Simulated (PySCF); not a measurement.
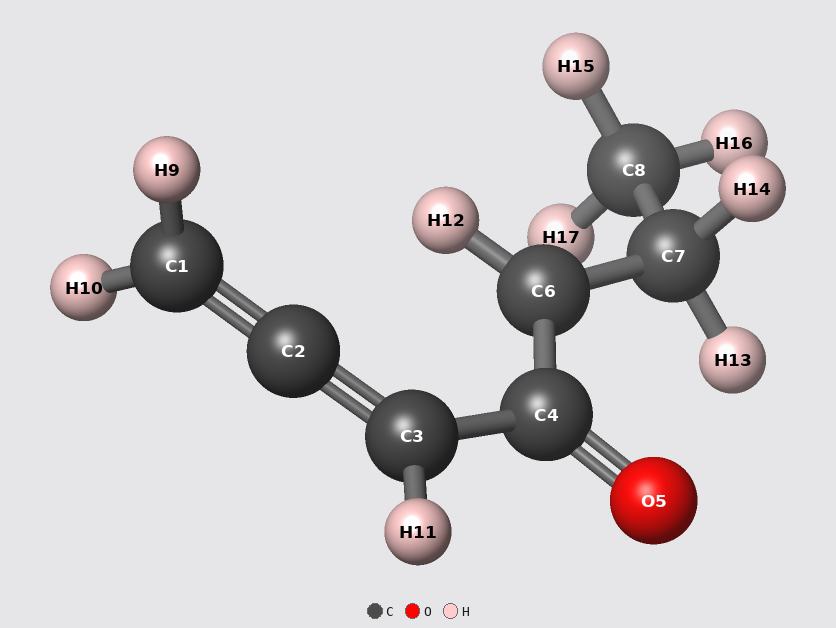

Charge 0, doublet. The geometry was computed by an optimisation with GFN2-xTB. No frequency run is at hand to confirm it as a minimum. Method: UKS B3LYP, pcH-1 on C H O, non-relativistic (PySCF 2.14.0). Fermi-contact and spin-dipolar terms alone, no spin-orbit part.

Which nucleus has the largest dipolar (anisotropic) hyperfine coupling?

13C at C6: principal values −64.0, −63.1, 127.2 MHz.

List the isotropic and dipolar parts for the nuclei with the largest dipolar parts, one of each equivalent set.

```json
{"atom": "C6", "isotope": "13C", "a_iso (MHz)": "64.4", "dipolar part (MHz)": "−64.0, −63.1, 127.2"}
{"atom": "O5", "isotope": "17O", "a_iso (MHz)": "−17.4", "dipolar part (MHz)": "−81.3, 40.3, 40.9"}
{"atom": "H12", "isotope": "1H", "a_iso (MHz)": "−51.2", "dipolar part (MHz)": "−30.5, −1.4, 31.8"}
{"atom": "C4", "isotope": "13C", "a_iso (MHz)": "−36.5", "dipolar part (MHz)": "−8.5, 1.4, 7.1"}
{"atom": "H14", "isotope": "1H", "a_iso (MHz)": "131.4", "dipolar part (MHz)": "−4.9, −2.7, 7.6"}
{"atom": "H13", "isotope": "1H", "a_iso (MHz)": "43.5", "dipolar part (MHz)": "−5.0, −1.9, 6.9"}
{"atom": "H17", "isotope": "1H", "a_iso (MHz)": "−1.2", "dipolar part (MHz)": "−3.0, −2.1, 5.1"}
{"atom": "H15", "isotope": "1H", "a_iso (MHz)": "−0.7", "dipolar part (MHz)": "−2.4, −2.3, 4.7"}
```

The PySCF run behind this (17 atoms in its input) took 81 s on one thread of Arm Neoverse V1, with a peak memory of 1 GiB. The host was shared, so the time is rough.
